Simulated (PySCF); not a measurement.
**HfH (charge +1): single-point calculation**

The run: single-point calculation of HfH, charge +1, SMILES [HfH+]. Method and program: RKS PBE0-D4/def2-SVP (PySCF 2.14.0).

The geometry comes from this level: PBE0-D4/def2-TZVPP.

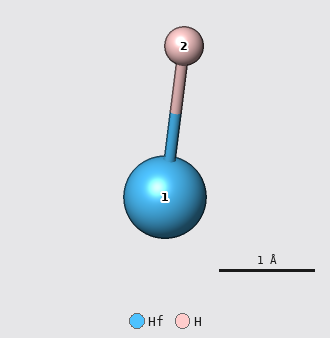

Figure 1. The structure (ball-and-stick view, seen at an oblique angle; atoms are numbered from 1 in the order of the input). Sticks mark near contacts.

## The input
```python
import json, numpy as np
from pyscf import gto, scf, dft, mp, cc, lib
mol = gto.M(atom="""
Hf    -0.000000     0.000000     0.274413
H      0.000000    -0.000000     2.029208
""", basis='def2-SVP', ecp={'Hf': 'def2-SVP'}, charge=1, spin=0, verbose=3, max_memory=4000)
def mean_field(mol):
    mf = dft.RKS(mol, xc='pbe0')
    mf.grids.level = 3
    mf.disp = "d4"
    mf.conv_tol = 1e-10; mf.chkfile = None; mf.max_cycle = 100
    return mf
last = {}
def solved(mol):
    mf = mean_field(mol); mf.kernel(last.get('dm'))
    if not mf.converged: mf = mf.newton().run(mf.mo_coeff, mf.mo_occ).undo_soscf()
    assert mf.converged
    last['dm'] = mf.make_rdm1()
    return mf
out = {}
def energy(mol, gradient=False):
    mf = out['mf'] = solved(mol)
    e = mf.e_tot
    out.update(e=e, ref=mf.e_tot)
    if not gradient: return e
    return e, mf.nuc_grad_method().kernel()
print('Total energy: %.8f Eh' % energy(mol))
mf = out.pop('mf')
out['dipole'] = mf.dip_moment(unit='Debye').tolist()
out['x'] = mol.atom_coords(unit='angstrom').tolist()
json.dump(out, open('result.json', 'w'))
```

Launch command:
```bash
OMP_NUM_THREADS=2 python input.py
```

## Log
```
converged SCF energy = -48.1754423723358
Total energy: -48.17544237 Eh
WARN: System has nonzero charge 1; the dipole moment is origin-dependent.
Location of origin: [0. 0. 0.]
Dipole moment(X, Y, Z, Debye):  0.00000, -0.00000, -0.48839
```

## Summary

| quantity | value |
| --- | --- |
| outcome | converged |
| total energy | −1310.9206 eV |
| hardware | 2 threads of Intel Xeon @ 2.70GHz, 189 GiB of memory available, shared host |
| wall time | 1.7 s (CPU time 3.5 s) |
| peak memory | 0.76 GiB |
